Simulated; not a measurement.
A series of calculations on CH₇BrSi

Part 1: Relaxation

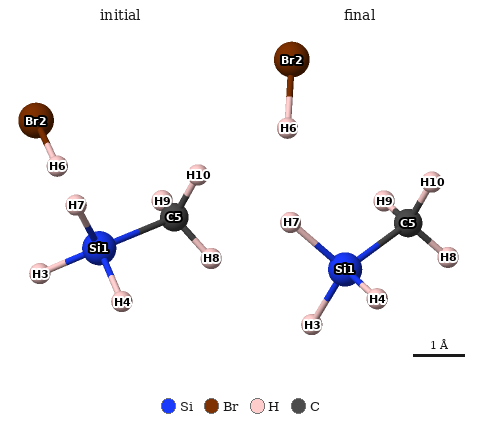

The structure of CH7BrSi (started from a transition state, displaced along its imaginary mode) before (left) and after (right) a relaxation, at one scale.

The picture is a ball-and-stick view, seen at a tilt.

Level of theory: RKS PBE0-D4/def2-TZVP.

Input file:
```yaml
crystal:
  periodic: [false, false, false]
  atoms:
    - {symbol: Si, position_ang: [-0.659139, 0.295263, -0.342696]}
    - {symbol: Br, position_ang: [1.397486, -1.364782, -1.618782]}
    - {symbol: H, position_ang: [-1.497332, -0.738821, -1.005984]}
    - {symbol: H, position_ang: [-1.482300, 1.496999, -0.106387]}
    - {symbol: C, position_ang: [0.203596, -0.167082, 1.255738]}
    - {symbol: H, position_ang: [0.746483, 0.128092, -1.575055]}
    - {symbol: H, position_ang: [0.160521, 1.069075, -1.378603]}
    - {symbol: H, position_ang: [-0.411580, 0.193459, 2.083615]}
    - {symbol: H, position_ang: [0.369605, -1.238920, 1.370726]}
    - {symbol: H, position_ang: [1.172660, 0.326718, 1.317328]}
basis:
  gaussian: {orbitals: def2-TZVP}
hamiltonian: {xc: pbe0, dispersion: d4}
relax: {f_tol: 0.005, max_steps: 200}
```

Run as
```bash
dft run in.yaml --threads 4 --pin off --events-out ev --progress --plain --max-ram 9574MiB
```

**Describe what moved and what it gained.**

Over 40 accepted moves (47 points after the start) the energy falls by 87.0 kJ/mol. The largest force component goes from 1.1 to 0.0047 eV/Å. The line search rejected the trial steps at points 5, 13, 17, 19, 26, 28, 41 of the run, counted from 0. The forces were under the threshold at step 14 (counted from 0), but the run went on from there. Br2 moves most after the best rigid fit: 1.33 Å. Largest moves by element: Br 1.33 Å, H 1.19 Å, Si 0.45 Å, C 0.17 Å. Some distances before and after: Si1–Br2 2.935 → 4.301 Å, Si1–H6 1.877 → 3.012 Å, Br2–H6 1.629 → 1.427 Å, Si1–H7 1.531 → 1.496 Å. Among the angles between lasting bonds that change: H4–Si1–H7 89.7° → 107.2°, C5–Si1–H7 117.1° → 110.4°, H3–Si1–C5 117.9° → 111.5°. Among other motions, groups turn about Si1–C5 by about 40°. The run took 83 s on 4 threads of Arm Neoverse V2, on a shared host.

Part 2: Relaxation

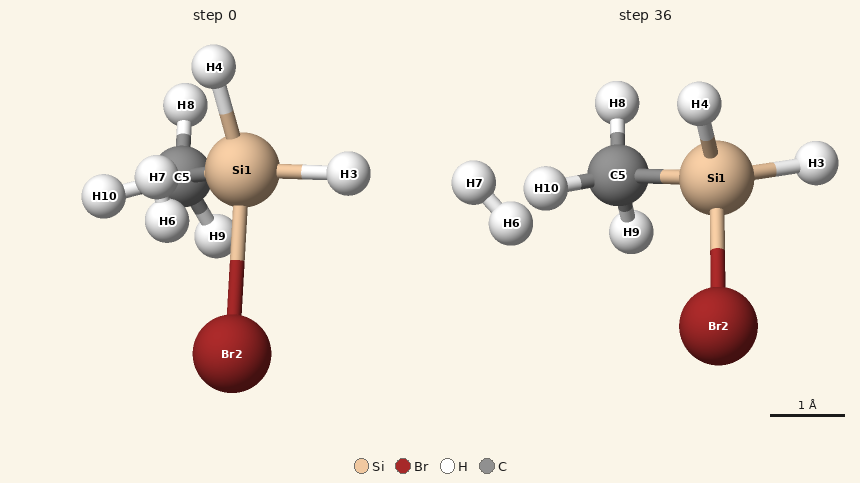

The structure of CH$_{7}$BrSi (started from a transition state, displaced along its imaginary mode) before (left) and after (right) a relaxation, at one scale.

A ball-and-stick model, seen from a free direction.

Theory: RKS PBE0-D4/def2-TZVP. (force threshold 0.005 eV/Å; at most 200 steps)

### What changed between the two?

Over 35 accepted moves (36 points after the start) the energy falls by 54.2 kcal/mol. Largest force component: 7 eV/Å at the start, 0.0048 eV/Å at the end. The line search rejected the trial step at point 14 of the run, counted from 0. The atom that moves furthest after the best rigid fit is H7 (1.54 Å). Largest moves by element: H 1.54 Å, Br 0.92 Å, Si 0.67 Å, C 0.11 Å. Some distances before and after: Si1–H7 1.948 → 3.861 Å, Si1–H6 1.874 → 3.500 Å, Br2–H6 2.269 → 3.300 Å, Si1–Br2 2.512 → 2.231 Å. Among the angles between lasting bonds that change: Br2–Si1–H4 146.9° → 107.0°, H3–Si1–C5 129.9° → 111.8°, Br2–Si1–H3 89.5° → 106.8°. The run took 67 s on 4 threads of Arm Neoverse V2, on a shared host.

Part 3: Reaction

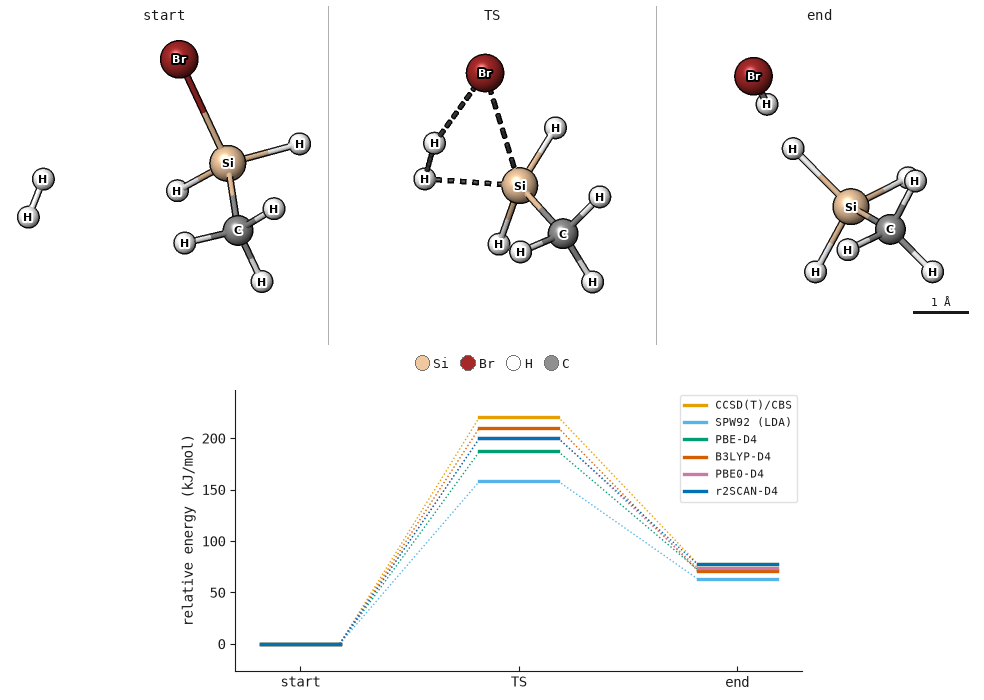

A reaction step of CH₇BrSi, with its energy diagram. The picture is a ball-and-stick view, seen from a free direction. Dashed sticks mark bonds that form or break.

Stationary points at PBE0-D4/def2-TZVP, single-point energies with CCSD(T)/CBS, SPW92 (LDA), PBE-D4, B3LYP-D4, PBE0-D4, r2SCAN-D4 (def2-TZVPP where no basis is named). The energies are electronic, without zero-point or thermal terms, and both ends are the minima reached downhill from the saddle, with any fragments still in contact. CCSD(T)/CBS stands for a frozen-core estimate: MP2 correlation extrapolated from def2-TZVPP and def2-QZVPP, CCSD(T) minus MP2 from the smaller set.

**What happens, and what does it cost?**

Counted by bonded pieces, the start holds CH₅BrSi + H₂ and the end holds CH₆Si + HBr. From the start over the saddle to the end, bonds form: H–Si (3.86 → 1.73 → 1.50 Å), Br–H (3.30 → 1.94 → 1.43 Å). Bonds break: Br–Si (2.23 → 2.72 → 4.30 Å), H–H (0.75 → 0.87 → 1.92 Å). The saddle has one imaginary mode, 679i cm⁻¹. With CCSD(T)/CBS the barrier is 220.7 kJ/mol from the start and 143.1 kJ/mol from the end, and the end lies 77.6 kJ/mol above the start.

```csv
level,barrier from the start (kJ/mol),barrier from the end (kJ/mol),the end less the start (kJ/mol)
CCSD(T)/CBS,220.7,143.1,77.6
SPW92 (LDA),158.2,95.2,63.0
PBE-D4,187.1,115.1,72.0
B3LYP-D4,210.2,139.3,71.0
PBE0-D4,200.3,126.6,73.6
r2SCAN-D4,199.9,122.8,77.2
```

Against CCSD(T)/CBS, B3LYP-D4 comes closest on the barrier from the start (−10.4 kJ/mol) and SPW92 (LDA) misses most (−62.5 kJ/mol).

Limits of the set-up: the start holds two separate molecules, 3.0 Å apart at their closest, whose relative position is a soft coordinate.

Part 4: Path

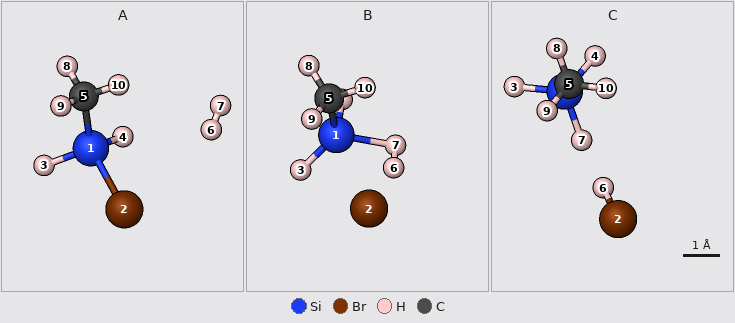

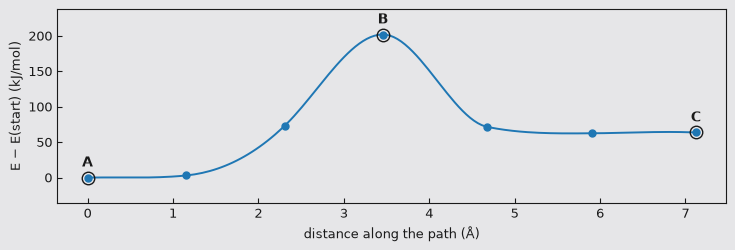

NEB run on CH7BrSi, made up at the start of CH$_{5}$BrSi and H$_{2}$. Images are numbered from 0 (start) to 6 (end). Frames A to C are images 0, 3, 6. A ball-and-stick model, seen at a tilt.

All numbers below come from an electronic-structure code, RKS PBE0-D4/def2-SVP. Set-up: 5 movable images; climbing image.

What happens along the path, and what is the barrier?

Breaking: H6–H7 (0.75 → 0.89 at the top → 1.92 Å), Si1–Br2 (2.23 → 2.71 at the top → 4.30 Å). Forming: Br2–H6 (3.30 → 1.93 at the top → 1.43 Å), Si1–H7 (3.86 → 1.75 at the top → 1.50 Å). The highest point, image 3, lies 201.9 kJ/mol above the start and 138.3 kJ/mol above the end; the end is at +63.6 kJ/mol relative to the start. The band converged in 16 iterations. The largest component of the band force went from 3.9 to 0.043 eV/Å. The climbing image converged on the top of the path. The largest force component is 0.52 eV/Å at the start and 0.27 eV/Å at the end; unless such forces sit on atoms held in place, that end is no minimum, and the barrier measured from it can be far off.

Limits of the set-up: the start holds two separate molecules, 3.0 Å apart at their closest, whose relative position is a soft coordinate.
